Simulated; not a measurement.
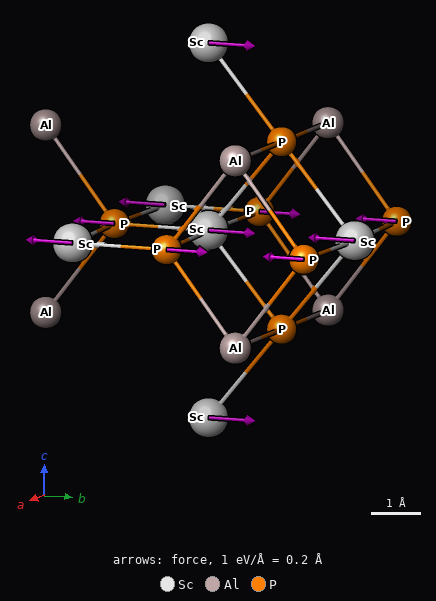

Starting geometry of a crystal of Sc2AlP3 (a generated structure, set up in Cmmm) (coarse preliminary run) with the computed forces as purple arrows. A ball-and-stick model of the atoms within 4.2 Å of the atom that moves most (axes of the conventional cell (2 times the calculation's cell)), seen slightly off an axis. Lengths and directions refer to the drawn axes.

The calculation used DFT PBE, scalar-relativistic, plane waves, PAW. Settings: plane-wave cutoff 420 eV; k-point mesh 4 × 4 × 4; occupations gaussian; smearing width 0.1 eV; no spin polarisation; cell and atoms relaxed; force threshold 0.04 eV/Å; at most 70 steps.

**What follows when this structure is relaxed?**

It isn't relaxed: the largest force vector, on Sc atoms, is 5.52 eV/Å. The atoms end up moving mostly along the starting forces (cosine between the two patterns 0.99). The largest moves relative to the cell, 0.10 Å, are those of Sc atoms. By element the largest moves are Sc 0.10 Å, P 0.07 Å. Al stays in place. The drawn cell changes as follows: a 5.018 → 5.230 Å (+4.2 %), b 10.617 → 12.056 Å (+13.6 %), c 3.951 → 3.860 Å (−2.3 %); the volume changes by +15.6 %. Among the contacts that change: P–Sc 2.120 → 2.579 Å, Sc–Sc 3.220 → 3.612 Å, Sc–Sc 3.291 → 3.536 Å, Al–P 2.509 → 2.615 Å. Bond angles that change, for instance: Al–P–Al 104.0° → 97.9°, P–Al–P 76.0° → 82.1°, P–Al–P 104.0° → 97.9°. The space group stays Cmmm (No. 65). The energy falls by 2.612 eV per cell of the calculation in 5 accepted moves (6 points after the start). The largest force component goes from 5.5 to 0.033 eV/Å. Pressure: 23.11 GPa at the start and 0.13 GPa at the end. The SCF was repeated once at an unchanged geometry on a basis and grid sized afresh for the cell, which shifted the energy by 12.3 meV per cell of the calculation at most.

Limits of the set-up: the k-point mesh may be coarse for a cell with partly filled bands.

Time and hardware: the PBE cell relaxation behind this (6 atoms in its input) took 32 s on one thread of Intel Xeon at 2.7 GHz, with a peak memory of 0.44 GiB. The command was `dft run input.yaml --threads 1 --pin off --max-ram 2560MiB --backend cpu --events-out ev --progress --plain --runs-dir out`. The host was shared with other jobs. The program was a development build.
